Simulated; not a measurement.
**Sensitivity of the G0W0 gap of ZrS2 (2H monolayer)**

A base run on ZrS2 (2H monolayer), then changed inputs.

Main program and level: unnamed code; G0W0 on PBEsol, plane waves, PAW; PAW set soft_1.

In doubt: GW ran without a cut-off Coulomb interaction for the vacuum (step 4), so the values of those runs are not to be relied on.

**1. Set-up**

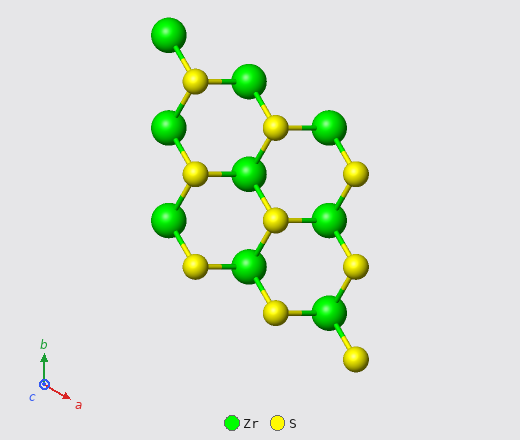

Start, viewed from above; zirconium green, sulfur yellow. 3×3×1 cells are drawn.

The cell holds 3 atoms: 1 Zr and 2 S. Its edges and angles: a = 3.525 Å, b = 3.525 Å, c = 29.500 Å, α = 90.0°, β = 90.0°, γ = 120.0°. Vacuum lies along c.

The structure was relaxed with PBEsol. The runs that relaxed it are not among those shown. The Coulomb interaction is cut off across the vacuum.

**2. The base run: 3×3×1 mesh, 286 empty bands, screening to 54 eV, PAW set soft_1 files**

G0W0 replaces the xc potential by the self-energy, built once from these orbitals. Only a window of levels is corrected, while the sums run over the empty bands that the input names. This step takes PAW set soft_1 files.

input.yaml reads:

```yaml
crystal:
  lattice:
    - [3.5252198876, 0.0, 0.0]
    - [-1.7626099438, 3.0529299766, 0.0]
    - [0.0, 0.0, 29.5]
  atoms:
    - { symbol: Zr, position: [0.3333333333, 0.6666666667, 0.5] }
    - { symbol: S, position: [0.6666666667, 0.3333333333, 0.5531178447] }
    - { symbol: S, position: [0.6666666667, 0.3333333333, 0.4468821553] }
  periodic: [true, true, false]
kpoints:
  mp_grid: { grid: [3, 3, 1] }
hamiltonian:
  xc: pbesol
  pseudopotentials: { kind: paw, paw: { folder: soft_1 }, xc_functional: pbe }
scf:
  occupations: { method: fixed }
gw:
  n_empty_bands: 286
  ecut_chi: 54.0
  qp_bands: [v2, c2]
  qp_kpoints: band_edges
  screening: { model: contour_deformation }
```

Launch:

```bash
$ dft run input.yaml --threads 4 --pin off --max-ram 17510MiB --backend cpu --events-out ev --progress --plain --runs-dir out
```

Numbers of over 12 decimals in the logs are rounded to 6 here.

Log:

```text
Engine: dft, aarch64-unknown-linux-gnu
Pseudopotentials: kind: paw
Pseudopotential: Zr, paw, valence charge 12, recommended cutoff 420 eV (normal), soft_1/Zr.paw
Pseudopotential: S, paw, valence charge 6, recommended cutoff 420 eV (normal), soft_1/S.paw
Functional definition: PBEsol
  exchange = pbesol_x
  correlation = pbesol_c
Crystal: 3 atoms, lattice volume = 317.486 Å³
Basis set: ecut = 420 eV, 6153 PW (Γ)
Bands: 16, of which v1, the nominal top of the filled ones, is band 12 counted from 1 (11 counted from 0)
Symmetry: 12 space group operations
Space group: P-6m2 (ITA 187), of the structure as read, at distance tolerance 6.8e-5 Å
k-points: 3 of 9 (time reversal used)
Non-local potential: Zr, projectors of the file, l = 0: 3, l = 1: 2, l = 2: 2, l = 3: 1
Non-local potential: S, projectors of the file, l = 0: 2, l = 1: 2, l = 2: 1
PAW form: soft (Blöchl's): semilocal exchange-correlation on the pseudo side does not see the compensation charge
PAW frozen core: Zr, regenerated for the run's functional, and the local potential with it (the file was generated under x = pbe(κ = 0.804, μ = 0.219515), c = pbe(β = 0.066725))
PAW frozen core: S, regenerated for the run's functional, and the local potential with it (the file was generated under x = pbe(κ = 0.804, μ = 0.219515), c = pbe(β = 0.066725))
PAW one-centre angular grid: Zr, 590 points (default); XC on 64 Gauss nodes
PAW one-centre angular grid: S, 110 points (default); XC on 64 Gauss nodes
Initial density: superposition of atomic densities (neutral atoms: chi_scale 0, normalization atom)
Initial wavefunctions: pseudopotential atomic-orbital guess
Functional: x = pbesol(κ = 0.804, μ = 0.123457), c = pbesol(β = 0.046)
SCF iter   1: F=—  HF=-5903.319750 eV  |F-HF|=—  |Δ(HF+E_count)|=         —  Δρ=2.23e-2  dr2=2.51e0  ethr=3.10e-3  ⟨swp⟩=8.0  Hψ=344  notcnv=0  defer=3
preconditioner: auto → none  [insulator: Δε(μ)=1.783 eV  Ē_g=8.431 eV  n_scr=16 (ndim 8)  ℏωp=8.3 eV  f_vac=0.753  ε∞_Penn≈2.0]
SCF iter   2: F=—  HF=-5902.709695 eV  |F-HF|=—  |Δ(HF+E_count)|=   6.10e-1  Δρ=1.30e-2  dr2=1.02e0  ethr=3.10e-3  ⟨swp⟩=4.3  Hψ=156  notcnv=0  defer=5
SCF iter   3: F=—  HF=-5902.641709 eV  |F-HF|=—  |Δ(HF+E_count)|=   6.80e-2  Δρ=7.77e-3  dr2=6.03e-1  ethr=3.10e-3  ⟨swp⟩=5.0  Hψ=126  notcnv=0  defer=6
SCF iter   4: F=—  HF=-5902.547950 eV  |F-HF|=—  |Δ(HF+E_count)|=   9.38e-2  Δρ=3.98e-3  dr2=1.12e-1  ethr=2.51e-3  ⟨swp⟩=1.3  Hψ=76  notcnv=0  defer=4
SCF iter   5: F=—  HF=-5902.539571 eV  |F-HF|=—  |Δ(HF+E_count)|=   8.38e-3  Δρ=1.07e-3  dr2=6.41e-3  ethr=4.66e-4  ⟨swp⟩=3.7  Hψ=87  notcnv=0  defer=5
SCF iter   6: F=—  HF=-5902.538321 eV  |F-HF|=—  |Δ(HF+E_count)|=   1.25e-3  Δρ=3.71e-4  dr2=8.32e-4  ethr=2.67e-5  ⟨swp⟩=3.3  Hψ=111  notcnv=0  defer=6
[...]
SCF iter  11: F=-5902.538144 eV  HF=-5902.538144 eV  |F-HF|=3.17e-8  |Δ(HF+E_count)|=   1.39e-7  Δρ=1.68e-6  dr2=3.68e-8  ethr=4.17e-10  ⟨swp⟩=9.3  Hψ=318  notcnv=0
SCF 1 converged in 11 iterations: F = -5902.538144 eV  dr2 = 3.68e-8
[...]
NSCF: frozen V_eff on 3 k-points
G₀W₀ screening: q 1/3
[... further progress lines ...]
NSCF: frozen V_eff on 1 k-points
SCF converged after 11 iterations
Free energy (F): -5902.538144 eV
Harris-Foulkes:  -5902.538144 eV  (|F-HF|=3.17e-8)
Internal energy: -5902.538144 eV  (E = F + TS)
E sigma→0 (E₀):  -5902.538144 eV
Fermi energy:    -7.128430 eV
--- Per-component energies (eV) ---
  E_band       = -486.604436
  E_kinetic    = 527.939264
  E_local      = -29783.621605  (includes V_loc(G=0)·N_el)
  E_nonlocal   = 144.491810
  E_hartree    = 14543.544146
  E_xc         = -330.157066
  E_vxc        = -348.052788  (∫ρ·V_xc dr)
  E_paw        = -4094.117350  (= ΣΔE_a)
  E_vpaw       = -114.465508  (= ΣTr[D̂ρ^β])
  E_aug_tail   = -0.000024  (compensation charges beyond the density's cutoff)
  E_ewald      = 13089.093061
  E_core_change = 0.289620  (= ΣΔE_core)
  E_smearing   = -0.000000  (= −TS)
  E_closure    = -0.000000  (closes the sum)
  Σ components = -5902.538144   (vs F -5902.538144, Δ=0.00e0)
--- Band table (eV) ---
  k-point 0: bands = [... 8 lower, -8.3765, -7.3906, -7.3906, -7.1813, -4.4291, -2.9546, -2.9546, -2.8286]
  k-point 1: bands = [... 8 lower, -9.3300, -8.4460, -7.6176, -7.1284, -5.8856, -2.8827, -2.5411, -2.2175]
  k-point 2: bands = [... 8 lower, -9.4109, -9.1897, -8.3103, -7.4331, -5.2174, -3.6741, -1.6104, -1.4840]
--- G₀W₀: contour deformation, 7 samples at zero and on the imaginary axis and 1 off it, 9 q-points, 286 empty bands' worth ---
  eigenvalues of the whole cell's RPA ε∞ on this k-mesh (on a slab, of 1 + 4πα/V) = 1.1661, 2.9758, 2.9758; static W/v taken at q = 0 is 0.514751
  gw.qp_kpoints: band_edges: 3 of 3 stored k-points solved, in 1 pass; an edge of the gap read off the rows below is read off those points alone
  `?` marks the rows in doubt; gw_qp.tsv's column doubts and the gw_qp event give each row's grounds
    ik  band        ε_KS         Σx   Σc(E_QP)       V_xc       Z   E_QP_lin       E_QP  E_QP is
     0    11     -7.3906   -18.3763     2.1107   -16.1050  0.6966    -7.5524    -7.5512  root
     0    12     -7.1813   -16.8014     2.3549   -14.0984  0.6989    -7.5357    -7.5292  root
     0    13     -4.4291    -9.7521    -4.6777   -15.2061  0.6947    -3.6081    -3.6528  root
     0    14     -2.9546   -11.3861    -4.2286   -16.5902  0.7137    -1.9063    -1.9791  root
     1    11     -7.6176   -18.2646     2.3415   -15.6373  0.6925    -7.9082    -7.9034  root
     1    12     -7.1284   -17.6205     2.3558   -14.9651  0.6946    -7.4327    -7.4280  root
     1    13     -5.8856    -9.2308    -4.2327   -14.2218  0.7153    -5.0911    -5.1274  root
     1    14     -2.8827   -11.0436    -5.2609   -17.3281  0.7317    -1.7184    -1.8590  root ?
     2    11     -8.3103   -17.6967     2.7655   -14.5535  0.6692    -8.7052    -8.6880  root
     2    12     -7.4331   -18.1918     2.4878   -15.4302  0.6855    -7.7109    -7.7068  root
     2    13     -5.2174   -10.0514    -4.4853   -15.3957  0.7084    -4.3060    -4.3585  root
     2    14     -3.6741    -9.8341    -5.5399   -16.3695  0.7149    -2.6236    -2.6786  root
```

It took 28 s on 4 threads of Arm Neoverse V1, shared host; peak memory 1.8 GiB; 1.7 min of CPU time.

Reading the cycles: dr2 is the Hartree energy of the density residual (eV), the measure of convergence; HF is the Harris–Foulkes estimate of the energy, which meets the free energy F at convergence.

This step gave:

* bands summed: 298
* plane waves in the screening matrix: 275
* q-points in the mesh: 9
* G0W0 gap on the mesh: 2.301 eV
* k of the valence top: 0, 0.3333, 0
* k of the conduction bottom: 0, 0.3333, 0
* starting gap on the mesh: 1.243 eV
* Z at the valence top: 0.6946
* Z at the conduction bottom: 0.7153
* least direct G0W0 gap on the computed points: 2.301 eV

The gap on the mesh goes from 1.24 eV to 2.30 eV, a correction of +1.06 eV. Between the two edge states, bare exchange in place of the xc potential would open the gap by 7.65 eV, and correlation takes back 6.59 eV.

**3. Variant: taller cell**

The cell differs from the one that the last finished run ended in (c 29.500 → 41.500 Å).

input.yaml, the sections that differ from step 2:

```yaml
crystal:
  lattice:
    - [3.5252198876, 0.0, 0.0]
    - [-1.7626099438, 3.0529299766, 0.0]
    - [0.0, 0.0, 41.5]
  atoms:
    - { symbol: Zr, position: [0.3333333333, 0.6666666667, 0.5] }
    - { symbol: S, position: [0.6666666667, 0.3333333333, 0.537758468] }
    - { symbol: S, position: [0.6666666667, 0.3333333333, 0.462241532] }
  periodic: [true, true, false]
gw:
  n_empty_bands: 402
  ecut_chi: 54.0
  qp_bands: [v2, c2]
  qp_kpoints: band_edges
  screening: { model: contour_deformation }
# kpoints, hamiltonian, scf: as in step 2
```

Log:

```text
[...]
Crystal: 3 atoms, lattice volume = 446.633 Å³
Basis set: ecut = 420 eV, 8701 PW (Γ)
Bands: 16, of which v1, the nominal top of the filled ones, is band 12 counted from 1 (11 counted from 0)
[... 1 set-up line as in the run before ...]
[...]
k-points: 3 of 9 (time reversal used)
[...]
SCF iter   1: F=—  HF=-5903.320087 eV  |F-HF|=—  |Δ(HF+E_count)|=         —  Δρ=1.88e-2  dr2=2.51e0  ethr=3.10e-3  ⟨swp⟩=8.0  Hψ=351  notcnv=0  defer=2
[...]
SCF iter   9: F=-5902.538102 eV  HF=-5902.538102 eV  |F-HF|=2.90e-8  |Δ(HF+E_count)|=   6.15e-7  Δρ=2.80e-6  dr2=4.18e-8  ethr=4.17e-10  ⟨swp⟩=11.7  Hψ=375  notcnv=0
SCF 1 converged in 9 iterations: F = -5902.538102 eV  dr2 = 4.18e-8
[...]
NSCF: frozen V_eff on 3 k-points
G₀W₀ screening: q 1/3
[... further progress lines ...]
[...]
SCF converged after 9 iterations
Free energy (F): -5902.538102 eV
[...]
Internal energy: -5902.538102 eV  (E = F + TS)
E sigma→0 (E₀):  -5902.538102 eV
Fermi energy:    -7.128718 eV
[...]
--- Band table (eV) ---
  k-point 0: bands = [... 8 lower, -8.3769, -7.3909, -7.3909, -7.1816, -4.4294, -2.9550, -2.9550, -2.8289]
  k-point 1: bands = [... 8 lower, -9.3303, -8.4464, -7.6180, -7.1287, -5.8860, -2.8830, -2.5414, -2.2179]
  k-point 2: bands = [... 8 lower, -9.4113, -9.1900, -8.3106, -7.4334, -5.2178, -3.6745, -1.6106, -1.4843]
[...]
0    11     -7.3909   -18.3763     2.1091   -16.1050  0.6966    -7.5545    -7.5532  root
     0    12     -7.1816   -16.8014     2.3532   -14.0985  0.6989    -7.5378    -7.5312  root
     0    13     -4.4294    -9.7522    -4.6810   -15.2063  0.6947    -3.6121    -3.6564  root
     0    14     -2.9550   -11.3861    -4.2305   -16.5902  0.7137    -1.9090    -1.9814  root
     1    11     -7.6180   -18.2646     2.3398   -15.6373  0.6925    -7.9103    -7.9055  root
     1    12     -7.1287   -17.6205     2.3536   -14.9651  0.6946    -7.4353    -7.4305  root
     1    13     -5.8860    -9.2309    -4.2351   -14.2219  0.7153    -5.0942    -5.1302  root
     1    14     -2.8830   -11.0436    -5.2633   -17.3281  0.7317    -1.7221    -1.8618  root ?
     2    11     -8.3106   -17.6967     2.7639   -14.5535  0.6692    -8.7073    -8.6899  root
     2    12     -7.4334   -18.1918     2.4853   -15.4302  0.6855    -7.7137    -7.7095  root
     2    13     -5.2178   -10.0515    -4.4873   -15.3957  0.7084    -4.3087    -4.3608  root
     2    14     -3.6745    -9.8341    -5.5437   -16.3694  0.7150    -2.6286    -2.6829  root
```

It took 67 s on 4 threads; peak memory 3.1 GiB.

The G0W0 gap on the mesh is 2.300 eV.

Against the base:

```
        setting  base  variant
    empty bands   286      402
cell height (Å)  29.5     41.5
```

```
                                    quantity  variant   base
                    starting gap on the mesh    1.243  1.243
                        G0W0 gap on the mesh    2.300  2.301
least direct G0W0 gap on the computed points    2.300  2.301
                        Z at the valence top    0.695  0.695
                  Z at the conduction bottom    0.715  0.715
```

**4. Variant: repeated sheets, Coulomb interaction not cut**

The cell differs from the one that the last finished run ended in (c 41.500 → 27.200 Å).

input.yaml, the sections that differ from step 3:

```yaml
crystal:
  lattice:
    - [3.5252198876, 0.0, 0.0]
    - [-1.7626099438, 3.0529299766, 0.0]
    - [0.0, 0.0, 27.2]
  atoms:
    - { symbol: Zr, position: [0.3333333333, 0.6666666667, 0.5] }
    - { symbol: S, position: [0.6666666667, 0.3333333333, 0.5576094272] }
    - { symbol: S, position: [0.6666666667, 0.3333333333, 0.4423905728] }
  periodic: [true, true, true]
gw:
  n_empty_bands: 263
  ecut_chi: 54.0
  qp_bands: [v2, c2]
  qp_kpoints: band_edges
  screening: { model: contour_deformation }
# kpoints, hamiltonian, scf: as in step 3
```

Log:

```text
[...]
Crystal: 3 atoms, lattice volume = 292.733 Å³
Basis set: ecut = 420 eV, 5665 PW (Γ)
Bands: 16, of which v1, the nominal top of the filled ones, is band 12 counted from 1 (11 counted from 0)
[... 1 set-up line as in the run before ...]
[...]
k-points: 3 of 9 (time reversal used)
[...]
SCF iter   1: F=—  HF=-5903.322195 eV  |F-HF|=—  |Δ(HF+E_count)|=         —  Δρ=2.33e-2  dr2=2.53e0  ethr=3.10e-3  ⟨swp⟩=6.3  Hψ=287  notcnv=0  defer=3
[...]
SCF iter   9: F=-5902.538109 eV  HF=-5902.538109 eV  |F-HF|=6.98e-8  |Δ(HF+E_count)|=   4.49e-7  Δρ=3.56e-6  dr2=8.43e-8  ethr=4.17e-10  ⟨swp⟩=8.3  Hψ=273  notcnv=0
SCF 1 converged in 9 iterations: F = -5902.538109 eV  dr2 = 8.43e-8
[...]
G₀W₀ screening: q 1/3
[... further progress lines ...]
[...]
SCF converged after 9 iterations
Free energy (F): -5902.538109 eV
[...]
Internal energy: -5902.538109 eV  (E = F + TS)
E sigma→0 (E₀):  -5902.538109 eV
Fermi energy:    -3.999328 eV
[...]
--- Band table (eV) ---
  k-point 0: bands = [... 8 lower, -5.2474, -4.2615, -4.2615, -4.0522, -1.3001, 0.1745, 0.1745, 0.3005]
  k-point 1: bands = [... 8 lower, -6.2009, -5.3169, -4.4886, -3.9993, -2.7566, 0.2464, 0.5880, 0.9115]
  k-point 2: bands = [... 8 lower, -6.2819, -6.0606, -5.1812, -4.3040, -2.0883, -0.5450, 1.5187, 1.6451]
[...]
0    11     -4.2615   -18.4408     2.1803   -16.1050  0.6951    -4.4182    -4.4170  root
     0    12     -4.0522   -16.9310     2.4485   -14.0984  0.6973    -4.4442    -4.4362  root
     0    13     -1.3001    -9.6684    -4.7347   -15.2061  0.6932    -0.4491    -0.4971  root
     0    14      0.1745   -11.3562    -4.2616   -16.5902  0.7121     1.2180     1.1470  root
     1    11     -4.4886   -18.3079     2.4035   -15.6373  0.6910    -4.7597    -4.7557  root
     1    12     -3.9993   -17.7205     2.4389   -14.9651  0.6931    -4.3210    -4.3158  root
     1    13     -2.7566    -9.1889    -4.2725   -14.2218  0.7138    -1.9601    -1.9961  root
     1    14      0.2464   -11.0222    -5.2890   -17.3281  0.7298     1.4005     1.2635  root ?
     2    11     -5.1812   -17.7395     2.8249   -14.5535  0.6678    -5.5577    -5.5423  root
     2    12     -4.3040   -18.2683     2.5630   -15.4302  0.6840    -4.5831    -4.5790  root
     2    13     -2.0883   -10.0364    -4.5132   -15.3957  0.7070    -1.1923    -1.2422  root
     2    14     -0.5450    -9.8278    -5.5614   -16.3695  0.7146     0.4879     0.4354  root
```

The job ended after 21 s (4 threads; peak memory 1.5 GiB).

Against the base:

```
        setting               base  variant
    empty bands                286      263
cell height (Å)               29.5     27.2
Coulomb cut-off  across the vacuum     none
```

```
                                    quantity  variant   base
                    starting gap on the mesh    1.243  1.243
                        G0W0 gap on the mesh    2.320  2.301
least direct G0W0 gap on the computed points    2.320  2.301
                        Z at the valence top    0.693  0.695
                  Z at the conduction bottom    0.714  0.715
```

**5. What came out**

```
base                                         : 2.30 eV, 28 s
taller cell                                  : 2.30 eV, 67 s
repeated sheets, Coulomb interaction not cut : 2.32 eV, 21 s
```

In words: Taller cell: the gap moves by −0.0003 eV and the time by a factor of 2.4. The variant differs from the base in empty bands and cell height together, so the change can't be laid to one of them. Repeated sheets, Coulomb interaction not cut: the gap moves by +0.02 eV; such settings are too crude to quote. The variant differs from the base in empty bands, cell height and Coulomb cut-off together, so the change can't be laid to one of them. All runs here use a coarse mesh and modest cutoffs; they test settings and are not final values. Mesh or cutoff lie under what a gap needs, so these runs test behaviour and cost; their gaps are not to be quoted. The mesh in the plane is coarse for a sheet; gap and any exciton binding can still move on denser ones. The many-body steps are scalar-relativistic: spin-orbit coupling is not in them.

[Paths, hosts, dates, memory and timing lines, banners, echoed tables and standing remarks are left out of the program output.]

[Logs are printed without paths, hosts, clocks, repeated set-up lines and the standing remarks that a program may print on its own settings, such as how far it seeks lower states.]

[Runs of the session that timed out or met a known fault of the program may be left out.]

[Cells called generated may have been cut or substituted from an entry of the Crystallography Open Database or the Materials Project.]

[Hosts, paths, dates, database ids (printed as entryN), source tags and the programs' standing remarks are cut or masked in the printed files.]
